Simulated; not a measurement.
# CBr$_{2}$OTe: a changed input and its effect

System: CBr$_{2}$OTe.
Method of run 1: RKS PBE-D4/def2-SVPD.

Text and figures count atoms from 1; the logs count them from 0 in places.

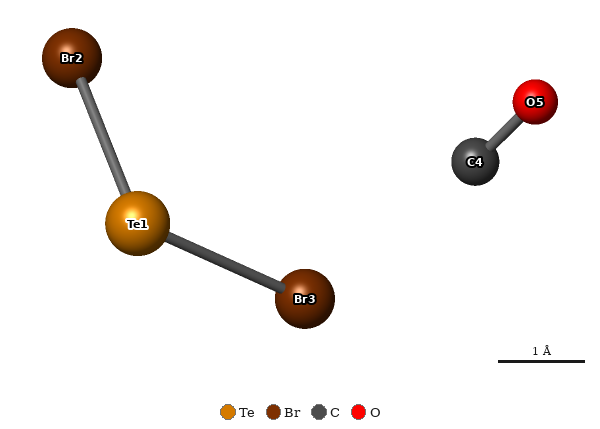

Figure 1. The structure as given in the input (ball-and-stick view, seen on its broad side; atoms are numbered from 1 in the order of the input). Bond lengths as drawn: Br–Te 2.53 Å and C–O 1.14 Å.

## Input, run 1
```yaml
crystal:
  periodic: [false, false, false]
  atoms:
    - { symbol: Te, position_ang: [0.0, -1.069317, 0.0] }
    - { symbol: Br, position_ang: [-1.961946, 0.534659, 0.0] }
    - { symbol: Br, position_ang: [1.961946, 0.534659, 0.0] }
    - { symbol: C, position_ang: [2.2, 1.65, 2.3] }
    - { symbol: O, position_ang: [2.2, 1.65, 3.441928] }
basis:
  gaussian: { orbitals: def2-SVPD }
hamiltonian:
  xc: pbe
  dispersion: d4
output:
  forces: true
```

Command:
```bash
dft run input.yaml --threads 1 --pin off --max-ram 2560MiB --backend cpu --events-out ev --progress --plain --runs-dir out
```

Hardware: 1 thread of Intel Xeon (Granite Rapids), 96 GiB of memory available, shared host.

## Output (run 1)
```
Engine: dft, x86_64-unknown-linux-gnu
Functional definition: PBE
  parameter kappa = 0.804
  parameter beta = 0.06672455060314922
  exchange = pbe_x(kappa = kappa, mu = beta*pi^2/3)
  correlation = pbe_c(beta = beta)
1612 factors; their error is unknown
mean field evaluation 1: about -150423.2304 eV, gradient 3.9e1 eV
mean field evaluation 2: about -150405.2657 eV, gradient 9.8e1 eV
mean field evaluation 4: about -150426.1574 eV, gradient 6.9e0 eV
mean field evaluation 8: about -150426.2865 eV, gradient 1.1e-1 eV
mean field evaluation 16: about -150426.2206 eV, gradient 4.5e-4 eV
mean field -150426.22056602 eV, -5528.0616432467 hartree, gradient 3.9e-5 eV, S^2 0.000000; 0 other end points of the search recorded, 0 dependent functions left out
the calculation of the forces begins
reference -150426.22063068 eV, -5528.0616456229 hartree; 54, 54 occupied and 106, 106 virtual orbitals, 1612 factors
Total energy: -150426.41178552 eV, -5528.0686704338 hartree
Atom 0 at     0.000000    -1.069317     0.000000 Å, force    -0.011537    -0.180917    -0.187522 eV/Å
Atom 1 at    -1.961946     0.534659     0.000000 Å, force     0.005853     0.046634     0.020670 eV/Å
Atom 2 at     1.961946     0.534659     0.000000 Å, force    -0.373481    -0.997567    -1.394850 eV/Å
Atom 3 at     2.200000     1.650000     2.300000 Å, force     0.566137     1.622812     1.040823 eV/Å
Atom 4 at     2.200000     1.650000     3.441928 Å, force    -0.186972    -0.490962     0.520880 eV/Å
Dipole moment:     0.022168    -0.300913     0.001108 e Å
```

The input of run 2 differs as follows (lines with − go, lines with + come):
```diff
-    - { symbol: C, position_ang: [2.2, 1.65, 2.3] }
-    - { symbol: O, position_ang: [2.2, 1.65, 3.441928] }
+    - { symbol: C, position_ang: [2.2, -1.65, 2.3] }
+    - { symbol: O, position_ang: [2.2, -1.65, 3.441928] }
```

Predict how the results change.

With the same method and basis, run 2 lies 14.9 kcal/mol lower. The largest force goes from 2.009 to 0.370 eV/Å.

## Output (run 2)
```
Engine: dft, x86_64-unknown-linux-gnu
Functional definition: PBE
  parameter kappa = 0.804
  parameter beta = 0.06672455060314922
  exchange = pbe_x(kappa = kappa, mu = beta*pi^2/3)
  correlation = pbe_c(beta = beta)
1612 factors; their error is unknown
mean field evaluation 1: about -150423.5732 eV, gradient 4.0e1 eV
mean field evaluation 2: about -150405.8567 eV, gradient 1.0e2 eV
mean field evaluation 4: about -150426.8110 eV, gradient 6.1e0 eV
mean field evaluation 8: about -150426.9209 eV, gradient 2.1e-1 eV
mean field evaluation 16: about -150426.8576 eV, gradient 2.7e-4 eV
mean field -150426.85755808 eV, -5528.0850522733 hartree, gradient 4.2e-5 eV, S^2 0.000000; 0 other end points of the search recorded, 0 dependent functions left out
the calculation of the forces begins
reference -150426.85762408 eV, -5528.0850546987 hartree; 54, 54 occupied and 106, 106 virtual orbitals, 1612 factors
Total energy: -150427.05632221 eV, -5528.0923567202 hartree
Atom 0 at     0.000000    -1.069317     0.000000 Å, force     0.024421     0.046507     0.036914 eV/Å
Atom 1 at    -1.961946     0.534659     0.000000 Å, force     0.003069     0.001262    -0.034549 eV/Å
Atom 2 at     1.961946     0.534659     0.000000 Å, force    -0.078288     0.178870    -0.154426 eV/Å
Atom 3 at     2.200000    -1.650000     2.300000 Å, force     0.066121    -0.340359    -0.128759 eV/Å
Atom 4 at     2.200000    -1.650000     3.441928 Å, force    -0.015323     0.113720     0.280819 eV/Å
Dipole moment:    -0.016013    -0.295502    -0.008395 e Å
```

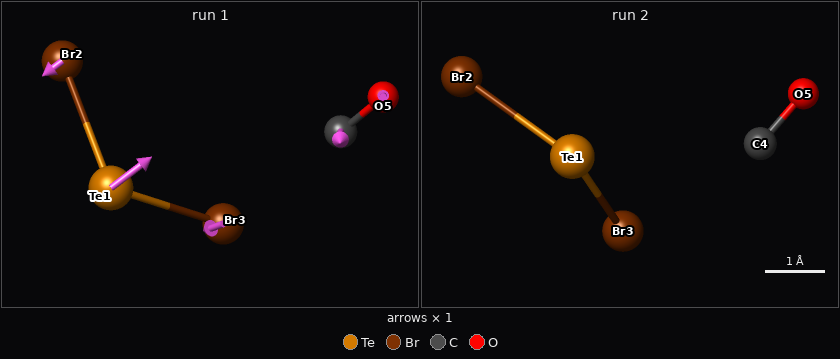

Figure 2. The two input geometries at one scale (ball-and-stick view, seen at a tilt). The pink arrows on the first give the shifts of the atoms after the best rigid fit, at true length. The atom that moves furthest after the best rigid fit is Te1 (0.88 Å). By element the largest moves are Te 0.88 Å, C 0.72 Å, Br 0.61 Å, O 0.19 Å.

## The two runs side by side

```tsv
quantity	run 1	run 2
outcome	converged	converged
total energy (hartree)	−5528.068670	−5528.092357
largest force (eV/Å)	2.009	0.370
basis functions	160	160
wall time (shared host)	4 s	4 s
```
